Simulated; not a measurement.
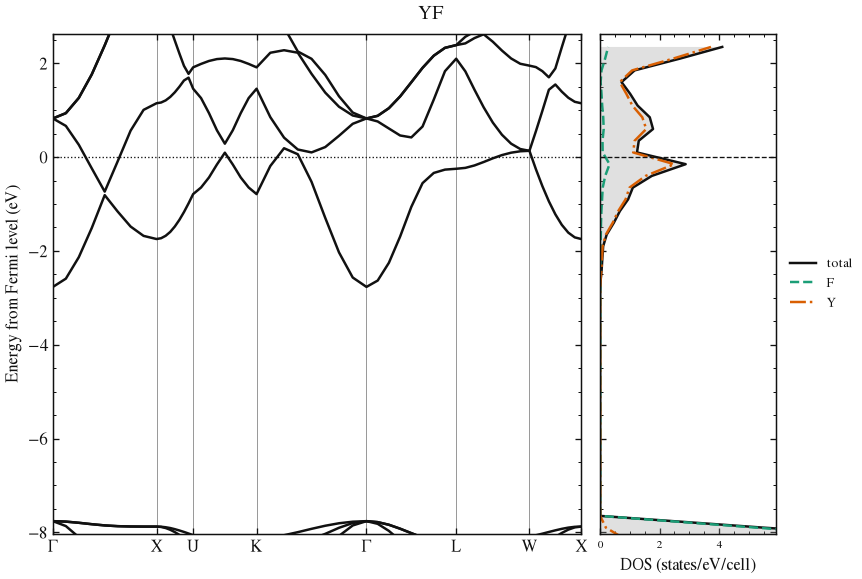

(Drawn from a calculation with the program.)

Band structure and density of states. Energies are counted from the Fermi level. The path runs straight from each named point to the next. The partial curves are projected on Löwdin-orthogonalised atomic shells.

Input of the run:

```
crystal:
  lattice:
    - [0.0, 2.636437, 2.636437]
    - [2.636437, 0.0, 2.636437]
    - [2.636437, 2.636437, 0.0]
  atoms:
    - { symbol: "Y", position: [0.0, 0.0, 0.0] }
    - { symbol: F, position: [0.5, 0.5, 0.5] }
  symmetry: { tolerance: 0.0003 }
kpoints:
  mp_grid: { grid: [11, 11, 11], shift: [0, 0, 0] }
  band_path:
    path:
      - [0.0, 0.0, 0.0]
      - [0.5, 0.0, 0.5]
      - [0.625, 0.25, 0.625]
      - [0.375, 0.375, 0.75]
      - [0.0, 0.0, 0.0]
      - [0.5, 0.5, 0.5]
      - [0.5, 0.25, 0.75]
      - [0.5, 0.0, 0.5]
    npoints: 8
magnetization:
  spin_polarized: false
scf:
  occupations: { method: fermi_dirac }
  lower_state_search: "off"
  max_iter: 200
hamiltonian:
  pseudopotentials: { kind: paw }
  xc: r2scan
basis:
  ecutwfc: 500
  fft_grid_basis: typed
output:
  forces: true
  stress: true
  eigenvalues: true
  bader: true
  populations: true
  elf: true
  write_potential: true
  volumetric_format: npy
  dos:
    e_range: [-12, 8]
    de: 0.05
    projected: { site_lists: { F: [F], "Y": ["Y"] } }
checkpoint:
  read: saved_state
```

> Metal, semiconductor or insulator?

A metal: 2 bands cross the Fermi level along this path.

> What is the density of states at the Fermi level?

The density of states at the Fermi level isn't well fixed here: it changes fast, and within 0.3 eV it runs from 1.2 to 2.9 per eV and cell.

> On which lines of the path do bands cross the Fermi level?

Bands cross the Fermi level on Γ–X, U–K, K–Γ, L–W and W–X, and not on X–U and Γ–L.

The structure was built from a prototype or by substitution, so it need not be a known phase.

Timing: the run behind this (2 atoms in its input) took 30 s (wall time) on one thread (processor not recorded). The program was a development build.
